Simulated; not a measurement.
CH6FNOSi: several calculations on one system

## 1. Relaxation

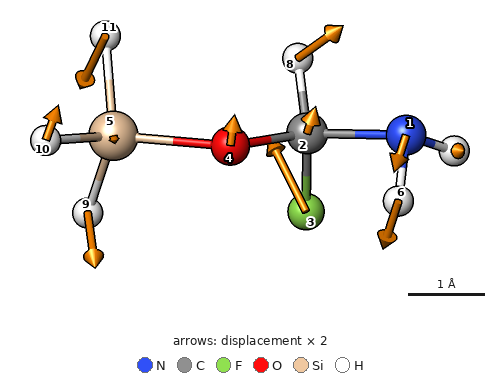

A relaxation of CH₆FNOSi. The starting structure is drawn; orange arrows show the displacements, 2 times their true length. The two geometries are superimposed by the best rigid fit.

Style: ball-and-stick. Shown from a free direction.

The run was meant to prepare an end point of a later path (inversion) calculation, from a guessed geometry; whether the relaxed structure still is that end point isn't judged here.

Computed with an electronic-structure code, RKS CAM-B3LYP-D4/6-31G*. Set-up: no spin polarisation; force threshold 0.015 eV/Å; at most 40 steps.

Question: What happened in the run?

Answer: The F atom moves most after the best rigid fit: 0.60 Å. By element the largest moves are F 0.60 Å, H 0.59 Å, N 0.27 Å, O 0.22 Å, C 0.21 Å, Si 0.06 Å. Near-neighbour distances that change, for instance: C–N 1.463 → 1.404 Å, H–N 1.073 → 1.016 Å, H–Si 1.425 → 1.480 Å, C–H 1.140 → 1.095 Å. Bond angles that change, for instance: C–N–H 99.9° → 110.5°, F–C–H 111.1° → 104.6°, N–C–F 106.2° → 112.5°. Among other motions, groups turn about C–O by about 30°. The energy falls by 42.8 kJ/mol in 11 geometry steps. Largest force component: 4.3 eV/Å at the start, 0.0089 eV/Å at the end.

## 2. Relaxation

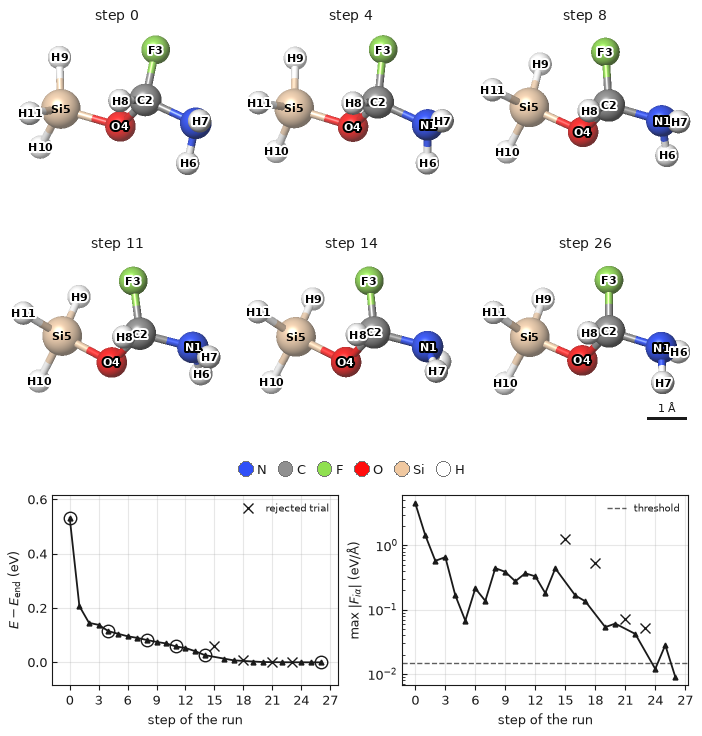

Frames of a relaxation of CH6FNOSi, marked on the history of the run. The picture is a ball-and-stick view, seen at a tilt.

The run was meant to prepare an end point of a later path (inversion) calculation, from a guessed geometry; whether the relaxed structure still is that end point isn't judged here.

All numbers below come from RKS CAM-B3LYP-D4/6-31G* in the program. Set-up: no spin polarisation; force threshold 0.015 eV/Å; at most 40 steps.

**What happens along the run?**

The largest move after the best rigid fit is that of H6, 1.30 Å. Largest moves by element: H 1.30 Å, F 0.47 Å, O 0.42 Å, C 0.32 Å, N 0.17 Å, Si 0.03 Å. Near-neighbour distances that change, for instance: Si5–H9 1.425 → 1.480 Å, N1–H6 1.073 → 1.017 Å, N1–C2 1.463 → 1.412 Å, N1–H7 0.971 → 1.015 Å. Bond angles that change, for instance: C2–N1–H6 99.9° → 109.5°, O4–Si5–H11 105.8° → 110.4°, F3–C2–H8 111.1° → 107.4°. Among other motions, groups turn about N1–C2 by about 75°, C2–O4 by about 30°. After 22 accepted moves (26 points after the start) the energy has fallen by 0.532 eV. The largest force component goes from 4.5 to 0.0091 eV/Å. The line search rejected the trial steps at points 15, 18, 21, 23 of the run, counted from 0. The forces were under the threshold at step 24 (counted from 0), but the run went on from there. From step 0 to 4: H11 moves most (0.32 Å), energy −0.417 eV. From step 4 to 8: H9 moves most (0.38 Å), energy −0.033 eV. From step 8 to 11: H6 moves most (0.36 Å), energy −0.024 eV. From step 11 to 14: H7 moves most (0.39 Å), energy −0.032 eV. From step 14 to 26: H7 moves most (0.37 Å), energy −0.027 eV.

## 3. Path

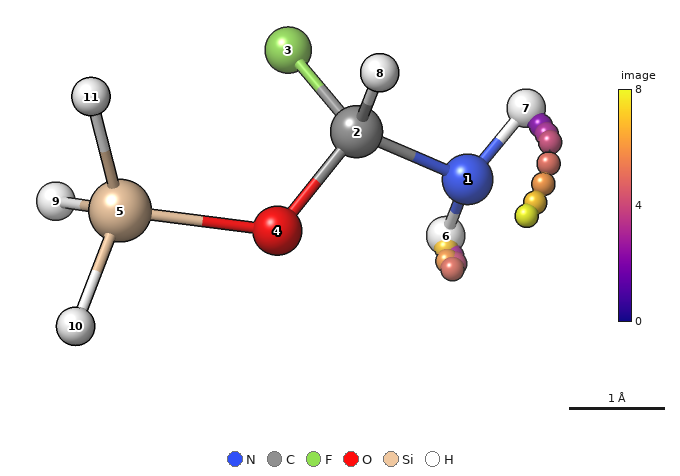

NEB run on CH6FNOSi. Images are numbered from 0 (start) to 8 (end). The start is drawn whole; smaller spheres mark the moving atoms (H) in the later images, joined by lines and coloured by the number of the image. The picture is a ball-and-stick view, seen at a tilt.

These are results of RKS CAM-B3LYP-D4/6-31G* in the program, not measurements. Run with 7 movable images; climbing image; force threshold 0.03 eV/Å; iteration limit 60; starting path through a guess of the saddle point.

**Describe the path and its energy.**

The motion is an umbrella inversion at N1. No bond forms or breaks between the ends. Among the angles between lasting bonds that change up to the highest image: C2–N1–H7 111.5° → 121.1°, H6–N1–H7 110.0° → 119.0°. The highest point, image 4, lies 0.147 eV above the start and 0.086 eV above the end; the end is at +0.061 eV relative to the start. The band is converged. At the top, the vibrational analysis gives one imaginary mode (511i cm⁻¹), as a transition state must have.

Cost: 3.2 min on 2 threads of AMD EPYC 9R14 (Zen 4), on a shared host, peak memory 0.23 GiB.
